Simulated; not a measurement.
System: C2H6CuO (charge +1).

```yaml
atoms:
  - { symbol: C, position_ang: [1.4820, -0.0214, -0.1187] }
  - { symbol: C, position_ang: [0.8372, -0.1371, -1.3394] }
  - { symbol: Cu, position_ang: [-0.5284, 0.2969, 0.1267] }
  - { symbol: O, position_ang: [-2.2156, 0.6727, 0.9801] }
  - { symbol: H, position_ang: [0.5388, -1.1239, -1.7375] }
  - { symbol: H, position_ang: [0.7919, 0.7121, -2.0453] }
  - { symbol: H, position_ang: [1.7162, -0.9126, 0.4914] }
  - { symbol: H, position_ang: [-2.8295, 0.0145, 1.3617] }
  - { symbol: H, position_ang: [-2.6171, 1.5554, 1.1033] }
  - { symbol: H, position_ang: [1.9694, 0.9234, 0.1836] }
```

Geometry: PBE-D3(BJ)/def2-SVP.

Computed with isolated molecule in a Gaussian basis; Kohn-Sham density functional theory, functional PBE0.

Question: What will maps of the electron density and electron localisation function show?

Answer: C–C (1.39 Å): ρ at the midpoint is about 2.1 e/Å³; the ELF peaks at about 0.95 between the atoms; localised, covalent bonding.
Cu–O (1.93 Å): ρ is about 0.59 e/Å³ halfway; the ELF peaks at about 0.90 in the valence shell of O, 0.6 Å from its nucleus, and is about 0.15 at the midpoint.
C–Cu (2.05 Å): the density is about 0.58 e/Å³ at the midpoint; the ELF peaks at about 0.75 in the valence shell of C, 0.7 Å from its nucleus, and is about 0.30 at the midpoint.

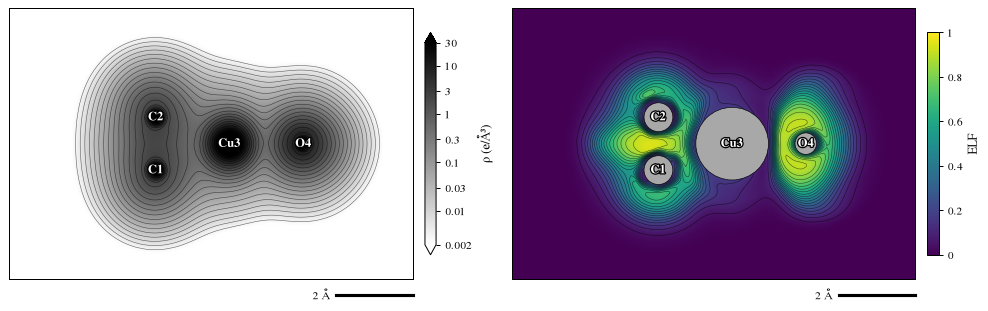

Computed electron density and electron localisation function on the plane of atoms C1, Cu3 and O4, in this order. Grey discs cover the atomic cores in the ELF map. 

Cost: the run behind this (10 atoms in its input) took 7.8 s on 2 threads of Arm Neoverse V1. Launch command: `dft run input.yaml --threads 2 --pin off --max-ram 4350MiB --events-out events.jsonl --progress --plain --runs-dir runs`. The host was shared, so the time is rough. The program was a development build.
